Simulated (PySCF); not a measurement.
**CH10O2PSi3 (SMILES [SiH3]O[SiH2]CO[SiH]P) (doublet): density, localisation and related maps**

```xyz
17

Si   -2.4745    1.5305    0.5499
O    -1.6988    0.2535   -0.0917
Si   -1.1767   -0.9708   -1.0009
C     0.1484   -1.8941    0.0108
O     1.3766   -1.2233    0.0722
Si    1.6406    0.3664    0.2166
P     3.8745    0.4249    0.3007
H    -2.8977    1.1013    1.8816
H    -1.4957    2.6135    0.5788
H    -3.6179    1.8268   -0.3119
H    -0.5948   -0.4099   -2.2156
H    -2.2943   -1.8841   -1.2369
H     0.3499   -2.8756   -0.4254
H    -0.2083   -2.0626    1.0335
H     1.0802    0.8673    1.4950
H     4.0798    0.5548   -1.0615
H     3.9016    1.7936    0.4939
```

Geometry: GFN2-xTB.

Level of theory: PySCF 2.14.0, density-fitted response routines, UKS B3LYP, pcH-1 on C H O P Si, non-relativistic, mean-field spin-orbit, GIAO.

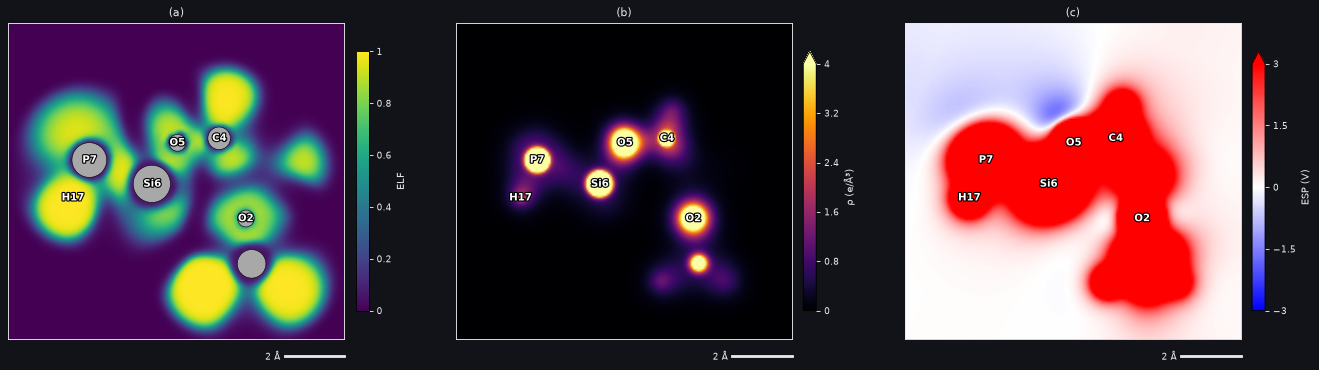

Figure 1. (a) electron localisation function; (b) electron density; (c) molecular electrostatic potential on the plane of atoms O5, Si6 and P7. Grey discs cover the atomic cores in the ELF map.

Q: What do the fields say about this system?

A: Atoms in the plane: O, C, Si, P and H. C–O (1.40 Å): the density is about 2 e/Å³ at the midpoint, with its minimum of 1.7 e/Å³ about 0.5 Å from C; the ELF peaks at about 0.90 between the atoms (a polar covalent bond). Si–O (1.62 Å): ρ at the midpoint is about 1.2 e/Å³; the ELF peaks at about 0.85 between the atoms, as expected for a polar covalent bond. Si–P (2.24 Å): ρ at the midpoint is about 0.75 e/Å³, with its minimum of 0.67 e/Å³ about 0.8 Å from Si; the ELF peaks at about 0.95 between the atoms, as expected for localised, covalent bonding. P–H (1.38 Å): the density is about 1.1 e/Å³ at the midpoint; the ELF climbs to about 1 towards the hydrogen, as it does in any bond to H. The ELF also peaks beside O2, P7 and O5, away from the bonds: non-bonding electrons, paired or unpaired. In this plane, outside the dense part of the molecule, the potential is most negative (−1.6 V) near O5.

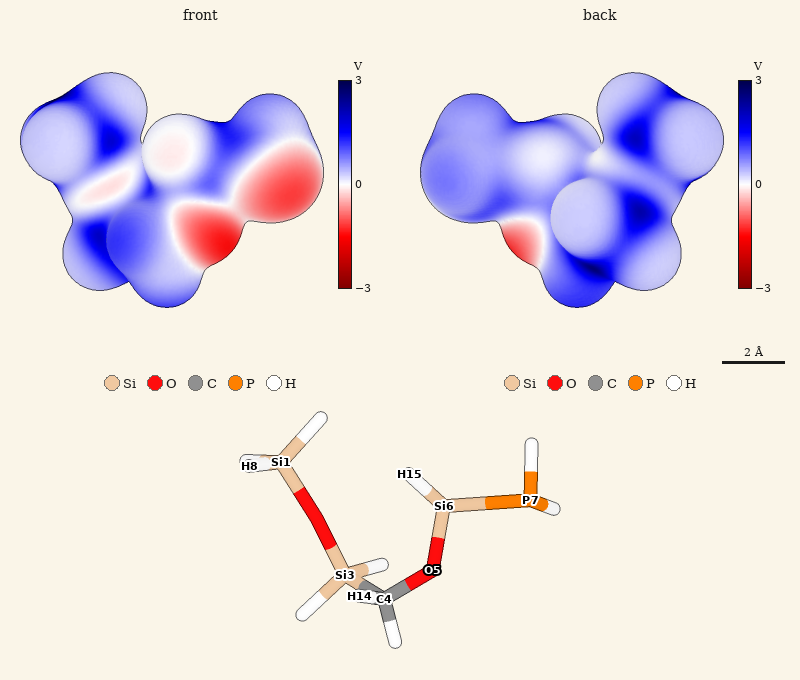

Figure 2. The electrostatic potential painted on the density surface at 0.004 e/bohr³, seen from the front and from behind; the colour scale runs from red (negative) to blue (positive). The bare structure is drawn below in the same view.

Q: Describe the electrostatic potential map.

A: The most negative region (about −1.3 V) lies over O5, the most positive (about +2.6 V) over Si1 and Si3. O5 is a likely acceptor of a hydrogen bond.

The PySCF run behind this (17 atoms in its input) needed 2 min of wall time on one thread of Arm Neoverse V2, with a peak memory of 1.2 GiB. The host was shared, so the time is rough.
